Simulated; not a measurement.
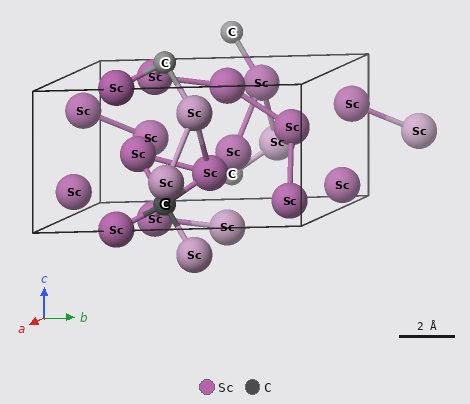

**Figure 1.** The starting structure (ball-and-stick view of the cell of the calculation, seen slightly off an axis; neighbours outside the cell are drawn fainter). An atom can appear more than once, as a periodic image.

## Molecular dynamics of Sc₁₂C (part 1 of 5)

Sc₁₂C (defect cell, 13 atoms in the cell), computed with DFT LDA, scalar-relativistic, plane waves, PAW, no spin polarisation.

It belongs to a series of runs on one base structure; here: dynamics from the last frame of the run before.

**Input**
```yaml
accuracy: low
crystal:
  lattice:
    - [6.62, 0.0, 0.0]
    - [-4.965, 8.599632, 0.0]
    - [0.0, 0.0, 5.27614]
  atoms:
    - { symbol: Sc, position: [-0.13022358, -0.07674274, 0.1554735] }
    - { symbol: Sc, position: [0.1004846, 0.21313743, 0.46810326] }
    - { symbol: Sc, position: [-0.06652271, 0.29399583, -0.00381858] }
    - { symbol: Sc, position: [0.25706512, 0.56067807, 0.38226131] }
    - { symbol: Sc, position: [0.06326599, 0.61709215, -0.1706553] }
    - { symbol: Sc, position: [0.14307831, 0.97324058, 0.68104012] }
    - { symbol: Sc, position: [0.41356757, 0.0054153, 0.16408742] }
    - { symbol: Sc, position: [0.71389849, 0.32001476, 0.48018195] }
    - { symbol: Sc, position: [0.5049307, 0.33055327, -0.02076851] }
    - { symbol: Sc, position: [0.83531115, 0.61823366, 0.35882076] }
    - { symbol: Sc, position: [0.52631121, 0.60558901, -0.09169614] }
    - { symbol: Sc, position: [0.62719143, 0.87037341, 0.62490757] }
    - { symbol: C, position: [0.90149505, 0.46597773, 0.15905763] }
basis:
  ecutwfc: 420.0
kpoints:
  mp_grid: { grid: [3, 2, 3] }
hamiltonian:
  xc: lda
scf:
  occupations: { method: fermi_dirac, width: 0.1 }
  lower_state_search: "off"
md:
  timestep: 1.5
  n_steps: 180
  ensemble: nvt_nose_hoover
  temperature: 2100.0
  initial_velocities: maxwell_boltzmann
  seed: 104289
  nose_hoover: { tau: 100.0, chain_length: 5 }
```

Machine: 2 threads of AMD EPYC (Zen 3), 24 GiB of memory available, shared host.

Launched with:
```bash
dft run input.yaml --threads 2 --pin off --max-ram 5120MiB --backend cpu --events-out ev --progress --plain --runs-dir out
```

**Log**
```
Warning: md: disabling space-group detection — thermal motion breaks the input geometry's symmetry, so no spatial operation reduces the k-mesh or symmetrises the density; time reversal is kept, so that k and −k are solved as one point where they differ and the mesh holds both, and exact exchange and, on two spinor components, a DFT+U term hold to it where the run has them: on two components no moment then forms, and a state that bears one, which a typed moment (crystal.atoms[].spin; refused beside efield: under a hybrid functional) reaches, can lie lower, under hf by electronvolts; crystal.symmetry.detect: false (a key that needs symmetry detection or time reversal refuses this as the deck is read) with time_reversal: false beside it drops time reversal too
Engine: dft, x86_64-unknown-linux-gnu
Pseudopotentials: kind: paw
Pseudopotential: Sc, paw, valence charge 11, recommended cutoff 420 eV (normal), Sc.paw
Pseudopotential: C, paw, valence charge 4, recommended cutoff 420 eV (normal), C.paw
Functional definition: SPW92
  exchange = slater_x
  correlation = pw_c
Crystal: 13 atoms, lattice volume = 300.368 Å³
Basis set: ecut = 420 eV, 5855 PW (Γ)
Bands: 82, of which v1, the nominal top of the filled ones, is band 68 counted from 1 (67 counted from 0)
Symmetry: 1 space group operations
k-points: 10 of 18 (time reversal used)
Non-local potential: Sc, projectors of the file, l = 0: 3, l = 1: 2, l = 2: 3, l = 3: 1
Non-local potential: C, projectors of the file, l = 0: 2, l = 1: 2, l = 2: 1
PAW form: soft (Blöchl's): semilocal exchange-correlation on the pseudo side does not see the compensation charge
PAW frozen core: Sc, regenerated for the run's functional, and the local potential with it (the file was generated under x = pbe(κ = 0.804, μ = 0.2195149727645171), c = pbe(β = 0.06672455060314922))
PAW frozen core: C, regenerated for the run's functional, and the local potential with it (the file was generated under x = pbe(κ = 0.804, μ = 0.2195149727645171), c = pbe(β = 0.06672455060314922))
PAW one-centre angular grid: Sc, 590 points (default); XC on 64 Gauss nodes
PAW one-centre angular grid: C, 110 points (default); XC on 64 Gauss nodes
Initial density: superposition of atomic densities (neutral atoms: chi_scale 0, normalization atom), corrected by the library's trained network
Initial wavefunctions: pseudopotential atomic-orbital guess
Functional: x = slater, c = lda
SCF iter   1: F=—  HF=-25308.575942 eV  |F-HF|=—  |Δ(HF+E_count)|=         —  Δρ=8.78e-3  dr2=1.17e0  ethr=1.77e-3  ⟨swp⟩=7.2  Hψ=3558  notcnv=0
preconditioner: auto → Kerker (q_TF=auto, 2.391 Å⁻¹)  [metal: Δε(μ)=0.013 eV  Ē_g=2.501 eV  σ=0.100 eV  W_gap=0.03  n_scr=66 (ndim 8)  ℏωp=13.6 eV  f_vac=0.000  D(μ)=22.00/eV (n_scr^D=230)]
SCF iter   2: F=—  HF=-25308.533409 eV  |F-HF|=—  |Δ(HF+E_count)|=   4.25e-2  Δρ=3.96e-3  dr2=1.47e-1  ethr=8.61e-4  ⟨swp⟩=1.0  Hψ=950  notcnv=0
SCF iter   3: F=—  HF=-25308.524727 eV  |F-HF|=—  |Δ(HF+E_count)|=   8.68e-3  Δρ=1.12e-3  dr2=5.18e-3  ethr=1.08e-4  ⟨swp⟩=1.1  Hψ=821  notcnv=0
SCF iter   4: F=—  HF=-25308.524163 eV  |F-HF|=—  |Δ(HF+E_count)|=   5.64e-4  Δρ=2.52e-4  dr2=3.62e-4  ethr=3.81e-6  ⟨swp⟩=2.0  Hψ=996  notcnv=0
SCF iter   5: F=—  HF=-25308.524132 eV  |F-HF|=—  |Δ(HF+E_count)|=   3.14e-5  Δρ=6.99e-5  dr2=2.45e-5  ethr=2.66e-7  ⟨swp⟩=2.0  Hψ=1023  notcnv=0
SCF iter   6: F=—  HF=-25308.524135 eV  |F-HF|=—  |Δ(HF+E_count)|=   3.33e-6  Δρ=2.42e-5  dr2=3.40e-6  ethr=1.80e-8  ⟨swp⟩=2.0  Hψ=1058  notcnv=0
SCF iter   7: F=—  HF=-25308.524092 eV  |F-HF|=—  |Δ(HF+E_count)|=   4.27e-5  Δρ=8.82e-6  dr2=4.13e-7  ethr=2.50e-9  ⟨swp⟩=2.0  Hψ=1047  notcnv=0
SCF iter   8: F=—  HF=-25308.524092 eV  |F-HF|=—  |Δ(HF+E_count)|=   6.14e-8  Δρ=2.71e-6  dr2=4.24e-8  ethr=3.04e-10  ⟨swp⟩=2.0  Hψ=1070  notcnv=0
SCF iter   9: F=-25308.524092 eV  HF=-25308.524092 eV  |F-HF|=2.52e-9  |Δ(HF+E_count)|=   5.76e-9  Δρ=8.48e-7  dr2=3.86e-9  ethr=9.56e-12  ⟨swp⟩=4.0  Hψ=2442  notcnv=0
SCF 1 converged in 9 iterations: F = -25308.524092 eV  dr2 = 3.86e-9
  greatest PAW one-centre occupation: 0.998 electrons in one spin orbital (limit 2), on the Sc atom at site 0 (counted from 0), in its partial waves of l = 0
md step     0: t =     0.00 fs  T =  2100.0 K  F+E_penalty+E_count = -25308.52409240 eV  E_kin = 3.257352 eV  conserved = -25305.26674043 eV  (9 SCF iters)
Initial density: handed on by an earlier stage of this run
Initial wavefunctions: those handed on with the density
iter 1 solved again at ethr=5.67e-5 eV; its pass at ethr=3.10e-3 eV (dr2=7.72e-2 eV) is discarded
SCF iter   1: F=—  HF=-25308.502740 eV  |F-HF|=—  |Δ(HF+E_count)|=         —  Δρ=2.75e-3  dr2=7.92e-2  ethr=5.67e-5  ⟨swp⟩=1.1  Hψ=3502  notcnv=0
preconditioner: auto → Kerker (q_TF=auto, 2.391 Å⁻¹)  [metal: Δε(μ)=0.028 eV  Ē_g=2.525 eV  σ=0.100 eV  W_gap=0.07  n_scr=66 (ndim 8)  ℏωp=13.6 eV  f_vac=0.000  D(μ)=21.58/eV (n_scr^D=230)]
SCF iter   2: F=—  HF=-25308.495527 eV  |F-HF|=—  |Δ(HF+E_count)|=   7.21e-3  Δρ=1.23e-3  dr2=1.27e-2  ethr=5.67e-5  ⟨swp⟩=1.0  Hψ=820  notcnv=0
SCF iter   3: F=—  HF=-25308.493524 eV  |F-HF|=—  |Δ(HF+E_count)|=   2.00e-3  Δρ=2.50e-4  dr2=3.67e-4  ethr=9.31e-6  ⟨swp⟩=2.0  Hψ=1022  notcnv=0
SCF iter   4: F=—  HF=-25308.493453 eV  |F-HF|=—  |Δ(HF+E_count)|=   7.14e-5  Δρ=6.61e-5  dr2=2.02e-5  ethr=2.69e-7  ⟨swp⟩=2.0  Hψ=1065  notcnv=0
SCF iter   5: F=—  HF=-25308.493442 eV  |F-HF|=—  |Δ(HF+E_count)|=   1.10e-5  Δρ=2.30e-5  dr2=3.03e-6  ethr=1.49e-8  ⟨swp⟩=2.0  Hψ=1134  notcnv=0
SCF iter   6: F=—  HF=-25308.493408 eV  |F-HF|=—  |Δ(HF+E_count)|=   3.42e-5  Δρ=5.55e-6  dr2=1.47e-7  ethr=2.23e-9  ⟨swp⟩=2.0  Hψ=1030  notcnv=0
SCF iter   7: F=—  HF=-25308.493408 eV  |F-HF|=—  |Δ(HF+E_count)|=   2.22e-8  Δρ=1.74e-6  dr2=1.70e-8  ethr=9.56e-12  ⟨swp⟩=4.1  Hψ=2513  notcnv=0
SCF iter   8: F=-25308.493408 eV  HF=-25308.493408 eV  |F-HF|=1.91e-9  |Δ(HF+E_count)|=   2.02e-9  Δρ=6.61e-7  dr2=2.61e-9  ethr=9.56e-12  ⟨swp⟩=4.0  Hψ=2218  notcnv=0
SCF 2 converged in 8 iterations: F = -25308.493408 eV  dr2 = 2.61e-9
md step     1: t =     1.50 fs  T =  2080.4 K  F+E_penalty+E_count = -25308.49340773 eV  E_kin = 3.226928 eV  conserved = -25305.26648096 eV  (8 SCF iters)
[... from here on the SCF iterations and repeated set-up lines of each step are left out, up to the last step ...]
md step     2: t =     3.00 fs  T =  2044.4 K  F+E_penalty+E_count = -25308.43707083 eV  E_kin = 3.171094 eV  conserved = -25305.26599493 eV  (8 SCF iters)
md step     3: t =     4.50 fs  T =  1996.9 K  F+E_penalty+E_count = -25308.36271307 eV  E_kin = 3.097402 eV  conserved = -25305.26538397 eV  (8 SCF iters)
md step     4: t =     6.00 fs  T =  1944.0 K  F+E_penalty+E_count = -25308.27994395 eV  E_kin = 3.015359 eV  conserved = -25305.26477798 eV  (8 SCF iters)
md step     5: t =     7.50 fs  T =  1891.8 K  F+E_penalty+E_count = -25308.19834057 eV  E_kin = 2.934451 eV  conserved = -25305.26429986 eV  (5 SCF iters)
md step     6: t =     9.00 fs  T =  1845.3 K  F+E_penalty+E_count = -25308.12556248 eV  E_kin = 2.862291 eV  conserved = -25305.26402265 eV  (4 SCF iters)
md step     7: t =    10.50 fs  T =  1807.4 K  F+E_penalty+E_count = -25308.06620900 eV  E_kin = 2.803502 eV  conserved = -25305.26394538 eV  (3 SCF iters)
md step     8: t =    12.00 fs  T =  1779.1 K  F+E_penalty+E_count = -25308.02175861 eV  E_kin = 2.759645 eV  conserved = -25305.26400592 eV  (3 SCF iters)
md step     9: t =    13.50 fs  T =  1760.0 K  F+E_penalty+E_count = -25307.99141862 eV  E_kin = 2.730023 eV  conserved = -25305.26412175 eV  (3 SCF iters)
md step    10: t =    15.00 fs  T =  1748.9 K  F+E_penalty+E_count = -25307.97330373 eV  E_kin = 2.712823 eV  conserved = -25305.26423403 eV  (7 SCF iters)
md step    11: t =    16.50 fs  T =  1744.5 K  F+E_penalty+E_count = -25307.96531989 eV  E_kin = 2.705975 eV  conserved = -25305.26432629 eV  (4 SCF iters)
md step    12: t =    18.00 fs  T =  1745.5 K  F+E_penalty+E_count = -25307.96544833 eV  E_kin = 2.707448 eV  conserved = -25305.26441715 eV  (4 SCF iters)
md step    13: t =    19.50 fs  T =  1750.4 K  F+E_penalty+E_count = -25307.97154570 eV  E_kin = 2.715077 eV  conserved = -25305.26453430 eV  (3 SCF iters)
md step    14: t =    21.00 fs  T =  1757.6 K  F+E_penalty+E_count = -25307.98102524 eV  E_kin = 2.726267 eV  conserved = -25305.26468726 eV  (3 SCF iters)
md step    15: t =    22.50 fs  T =  1765.1 K  F+E_penalty+E_count = -25307.99076277 eV  E_kin = 2.737908 eV  conserved = -25305.26486116 eV  (3 SCF iters)
md step    16: t =    24.00 fs  T =  1770.7 K  F+E_penalty+E_count = -25307.99736571 eV  E_kin = 2.746639 eV  conserved = -25305.26502284 eV  (3 SCF iters)
md step    17: t =    25.50 fs  T =  1772.5 K  F+E_penalty+E_count = -25307.99772368 eV  E_kin = 2.749387 eV  conserved = -25305.26513037 eV  (3 SCF iters)
md step    18: t =    27.00 fs  T =  1769.0 K  F+E_penalty+E_count = -25307.98964025 eV  E_kin = 2.743983 eV  conserved = -25305.26514988 eV  (4 SCF iters)
md step    19: t =    28.50 fs  T =  1759.8 K  F+E_penalty+E_count = -25307.97234827 eV  E_kin = 2.729672 eV  conserved = -25305.26506509 eV  (3 SCF iters)
md step    20: t =    30.00 fs  T =  1745.4 K  F+E_penalty+E_count = -25307.94678179 eV  E_kin = 2.707381 eV  conserved = -25305.26487676 eV  (7 SCF iters)
md step    21: t =    31.50 fs  T =  1727.6 K  F+E_penalty+E_count = -25307.91555245 eV  E_kin = 2.679703 eV  conserved = -25305.26460428 eV  (4 SCF iters)
md step    22: t =    33.00 fs  T =  1708.8 K  F+E_penalty+E_count = -25307.88262964 eV  E_kin = 2.650573 eV  conserved = -25305.26428441 eV  (4 SCF iters)
md step    23: t =    34.50 fs  T =  1692.1 K  F+E_penalty+E_count = -25307.85275688 eV  E_kin = 2.624693 eV  conserved = -25305.26396708 eV  (3 SCF iters)
md step    24: t =    36.00 fs  T =  1680.6 K  F+E_penalty+E_count = -25307.83068135 eV  E_kin = 2.606773 eV  conserved = -25305.26370567 eV  (3 SCF iters)
md step    25: t =    37.50 fs  T =  1676.7 K  F+E_penalty+E_count = -25307.82032945 eV  E_kin = 2.600714 eV  conserved = -25305.26354424 eV  (3 SCF iters)
md step    26: t =    39.00 fs  T =  1682.0 K  F+E_penalty+E_count = -25307.82410913 eV  E_kin = 2.608922 eV  conserved = -25305.26350873 eV  (3 SCF iters)
md step    27: t =    40.50 fs  T =  1696.8 K  F+E_penalty+E_count = -25307.84251447 eV  E_kin = 2.631920 eV  conserved = -25305.26359792 eV  (3 SCF iters)
md step    28: t =    42.00 fs  T =  1720.3 K  F+E_penalty+E_count = -25307.87413111 eV  E_kin = 2.668343 eV  conserved = -25305.26378376 eV  (3 SCF iters)
md step    29: t =    43.50 fs  T =  1750.6 K  F+E_penalty+E_count = -25307.91602048 eV  E_kin = 2.715316 eV  conserved = -25305.26402385 eV  (4 SCF iters)
md step    30: t =    45.00 fs  T =  1785.2 K  F+E_penalty+E_count = -25307.96434456 eV  E_kin = 2.769056 eV  conserved = -25305.26427377 eV  (8 SCF iters)
md step    31: t =    46.50 fs  T =  1821.6 K  F+E_penalty+E_count = -25308.01504188 eV  E_kin = 2.825539 eV  conserved = -25305.26449610 eV  (4 SCF iters)
md step    32: t =    48.00 fs  T =  1857.4 K  F+E_penalty+E_count = -25308.06438886 eV  E_kin = 2.881058 eV  conserved = -25305.26466783 eV  (3 SCF iters)
md step    33: t =    49.50 fs  T =  1890.6 K  F+E_penalty+E_count = -25308.10935854 eV  E_kin = 2.932575 eV  conserved = -25305.26478192 eV  (3 SCF iters)
md step    34: t =    51.00 fs  T =  1919.8 K  F+E_penalty+E_count = -25308.14777141 eV  E_kin = 2.977886 eV  conserved = -25305.26484170 eV  (3 SCF iters)
md step    35: t =    52.50 fs  T =  1944.2 K  F+E_penalty+E_count = -25308.17828813 eV  E_kin = 3.015617 eV  conserved = -25305.26485511 eV  (3 SCF iters)
md step    36: t =    54.00 fs  T =  1963.2 K  F+E_penalty+E_count = -25308.20031273 eV  E_kin = 3.045135 eV  conserved = -25305.26483120 eV  (4 SCF iters)
md step    37: t =    55.50 fs  T =  1976.9 K  F+E_penalty+E_count = -25308.21386346 eV  E_kin = 3.066424 eV  conserved = -25305.26477880 eV  (3 SCF iters)
md step    38: t =    57.00 fs  T =  1985.6 K  F+E_penalty+E_count = -25308.21944643 eV  E_kin = 3.079957 eV  conserved = -25305.26470535 eV  (3 SCF iters)
md step    39: t =    58.50 fs  T =  1989.9 K  F+E_penalty+E_count = -25308.21794421 eV  E_kin = 3.086593 eV  conserved = -25305.26461692 eV  (3 SCF iters)
md step    40: t =    60.00 fs  T =  1990.5 K  F+E_penalty+E_count = -25308.21051653 eV  E_kin = 3.087468 eV  conserved = -25305.26451934 eV  (8 SCF iters)
md step    41: t =    61.50 fs  T =  1988.2 K  F+E_penalty+E_count = -25308.19850397 eV  E_kin = 3.083907 eV  conserved = -25305.26441825 eV  (4 SCF iters)
md step    42: t =    63.00 fs  T =  1983.9 K  F+E_penalty+E_count = -25308.18332735 eV  E_kin = 3.077320 eV  conserved = -25305.26432038 eV  (3 SCF iters)
md step    43: t =    64.50 fs  T =  1978.6 K  F+E_penalty+E_count = -25308.16638143 eV  E_kin = 3.069092 eV  conserved = -25305.26423275 eV  (3 SCF iters)
md step    44: t =    66.00 fs  T =  1973.1 K  F+E_penalty+E_count = -25308.14892965 eV  E_kin = 3.060485 eV  conserved = -25305.26416089 eV  (3 SCF iters)
md step    45: t =    67.50 fs  T =  1968.0 K  F+E_penalty+E_count = -25308.13201268 eV  E_kin = 3.052544 eV  conserved = -25305.26410835 eV  (3 SCF iters)
md step    46: t =    69.00 fs  T =  1963.8 K  F+E_penalty+E_count = -25308.11638519 eV  E_kin = 3.046032 eV  conserved = -25305.26407590 eV  (3 SCF iters)
md step    47: t =    70.50 fs  T =  1960.8 K  F+E_penalty+E_count = -25308.10249160 eV  E_kin = 3.041405 eV  conserved = -25305.26406283 eV  (3 SCF iters)
md step    48: t =    72.00 fs  T =  1959.1 K  F+E_penalty+E_count = -25308.09048477 eV  E_kin = 3.038832 eV  conserved = -25305.26406554 eV  (3 SCF iters)
md step    49: t =    73.50 fs  T =  1958.7 K  F+E_penalty+E_count = -25308.08028110 eV  E_kin = 3.038246 eV  conserved = -25305.26407792 eV  (3 SCF iters)
md step    50: t =    75.00 fs  T =  1959.5 K  F+E_penalty+E_count = -25308.07163831 eV  E_kin = 3.039420 eV  conserved = -25305.26409545 eV  (7 SCF iters)
md step    51: t =    76.50 fs  T =  1961.2 K  F+E_penalty+E_count = -25308.06423898 eV  E_kin = 3.042053 eV  conserved = -25305.26411272 eV  (4 SCF iters)
md step    52: t =    78.00 fs  T =  1963.6 K  F+E_penalty+E_count = -25308.05776372 eV  E_kin = 3.045839 eV  conserved = -25305.26412494 eV  (3 SCF iters)
md step    53: t =    79.50 fs  T =  1966.7 K  F+E_penalty+E_count = -25308.05194398 eV  E_kin = 3.050516 eV  conserved = -25305.26413184 eV  (3 SCF iters)
md step    54: t =    81.00 fs  T =  1970.1 K  F+E_penalty+E_count = -25308.04659085 eV  E_kin = 3.055904 eV  conserved = -25305.26413347 eV  (3 SCF iters)
md step    55: t =    82.50 fs  T =  1974.0 K  F+E_penalty+E_count = -25308.04160293 eV  E_kin = 3.061906 eV  conserved = -25305.26413008 eV  (3 SCF iters)
md step    56: t =    84.00 fs  T =  1978.3 K  F+E_penalty+E_count = -25308.03696000 eV  E_kin = 3.068508 eV  conserved = -25305.26412275 eV  (3 SCF iters)
md step    57: t =    85.50 fs  T =  1982.9 K  F+E_penalty+E_count = -25308.03271010 eV  E_kin = 3.075763 eV  conserved = -25305.26411252 eV  (3 SCF iters)
md step    58: t =    87.00 fs  T =  1988.1 K  F+E_penalty+E_count = -25308.02895590 eV  E_kin = 3.083781 eV  conserved = -25305.26409995 eV  (3 SCF iters)
md step    59: t =    88.50 fs  T =  1993.9 K  F+E_penalty+E_count = -25308.02584303 eV  E_kin = 3.092714 eV  conserved = -25305.26408540 eV  (3 SCF iters)
md step    60: t =    90.00 fs  T =  2000.3 K  F+E_penalty+E_count = -25308.02355051 eV  E_kin = 3.102748 eV  conserved = -25305.26406989 eV  (7 SCF iters)
md step    61: t =    91.50 fs  T =  2007.6 K  F+E_penalty+E_count = -25308.02228200 eV  E_kin = 3.114096 eV  conserved = -25305.26405296 eV  (3 SCF iters)
md step    62: t =    93.00 fs  T =  2016.0 K  F+E_penalty+E_count = -25308.02225553 eV  E_kin = 3.126986 eV  conserved = -25305.26403485 eV  (3 SCF iters)
md step    63: t =    94.50 fs  T =  2025.4 K  F+E_penalty+E_count = -25308.02369181 eV  E_kin = 3.141647 eV  conserved = -25305.26401809 eV  (3 SCF iters)
md step    64: t =    96.00 fs  T =  2036.1 K  F+E_penalty+E_count = -25308.02680005 eV  E_kin = 3.158297 eV  conserved = -25305.26400322 eV  (3 SCF iters)
md step    65: t =    97.50 fs  T =  2048.3 K  F+E_penalty+E_count = -25308.03176278 eV  E_kin = 3.177133 eV  conserved = -25305.26399014 eV  (3 SCF iters)
md step    66: t =    99.00 fs  T =  2061.9 K  F+E_penalty+E_count = -25308.03872119 eV  E_kin = 3.198306 eV  conserved = -25305.26398029 eV  (3 SCF iters)
md step    67: t =   100.50 fs  T =  2077.2 K  F+E_penalty+E_count = -25308.04776249 eV  E_kin = 3.221914 eV  conserved = -25305.26397527 eV  (3 SCF iters)
md step    68: t =   102.00 fs  T =  2094.0 K  F+E_penalty+E_count = -25308.05891064 eV  E_kin = 3.247994 eV  conserved = -25305.26397514 eV  (3 SCF iters)
```

The LDA dynamics run behind this (13 atoms in its input) took 21 min of wall time on 2 threads of AMD EPYC 7B13 (Zen 3). The machine was shared, and the program was a development build.
